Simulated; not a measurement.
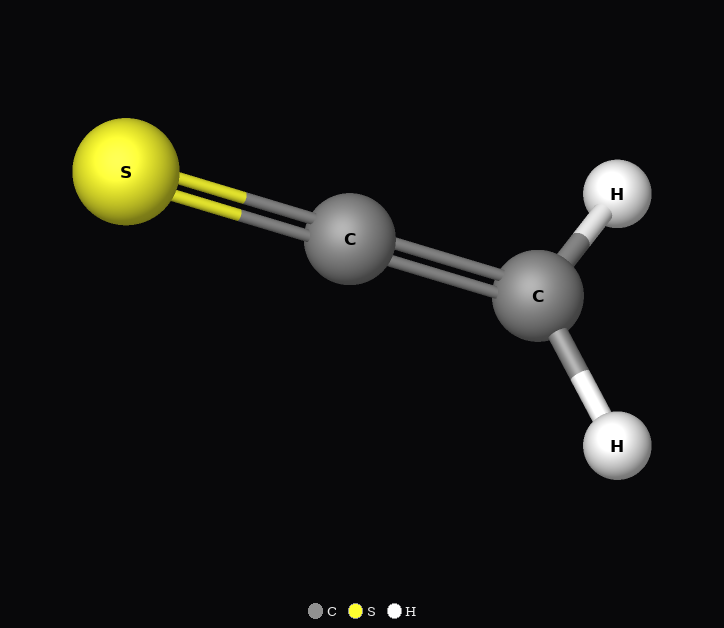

The picture shows the input geometry.

Input file:

```yaml
crystal:
  periodic: [false, false, false]
  atoms:
    - {symbol: C, position_ang: [0.557867, -0.264286, 0.096572]}
    - {symbol: C, position_ang: [-0.610503, 0.267896, -0.127147]}
    - {symbol: S, position_ang: [-2.000969, 0.901445, -0.393152]}
    - {symbol: H, position_ang: [1.411184, 0.002330, -0.515762]}
    - {symbol: H, position_ang: [0.692422, -0.980987, 0.898090]}
basis:
  gaussian: {orbitals: def2-SVP}
hamiltonian: {xc: {name: revPBE}}
md: {timestep: 1 fs, n_steps: 30, ensemble: nvt_nose_hoover, temperature: 300, initial_velocities: maxwell_boltzmann, seed: 425}
```

It was started with:

```sh
dft run in.yaml --threads 4 --pin off --events-out ev --progress --plain --max-ram 10444MiB
```

Result (its end):

```
mean field -12933.12266542 eV, -475.2834915689 hartree, gradient 9.4e-6 eV, S^2 0.000000; 1 other end points of the search recorded, 0 dependent functions left out
the calculation of the forces begins
reference -12933.12269265 eV, -475.2834925695 hartree; 15, 15 occupied and 41, 41 virtual orbitals, 637 factors
md step    30: t =    30.00 fs  T =   221.7 K  F+E_penalty+E_count = -12933.12266542 eV  E_kin = 0.085978 eV  conserved = -12933.03855192 eV  (26 SCF iters)
Total energy: -12933.12269265 eV, -475.2834925695 hartree
Atom 0 at     0.589868    -0.284219     0.132626 Å, force    -1.739669     1.001770    -0.862509 eV/Å
Atom 1 at    -0.598591     0.270432    -0.210058 Å, force     1.496900    -0.907426     1.179191 eV/Å
Atom 2 at    -2.017810     0.907258    -0.380308 Å, force    -0.407851     0.213087    -0.363328 eV/Å
Atom 3 at     1.453258    -0.020895    -0.472791 Å, force     0.576202    -0.066778    -0.173444 eV/Å
Atom 4 at     0.662732    -0.935344     1.004943 Å, force     0.074418    -0.240654     0.220091 eV/Å
Dipole moment:     0.147525    -0.057109     0.049239 e Å
```

The calculation finished and met its thresholds.

Run time: a run of the calculation behind this (5 atoms in its input) needed 9 s of wall time on 4 threads of Arm Neoverse V1. The host was shared with other jobs. The program was a development build.
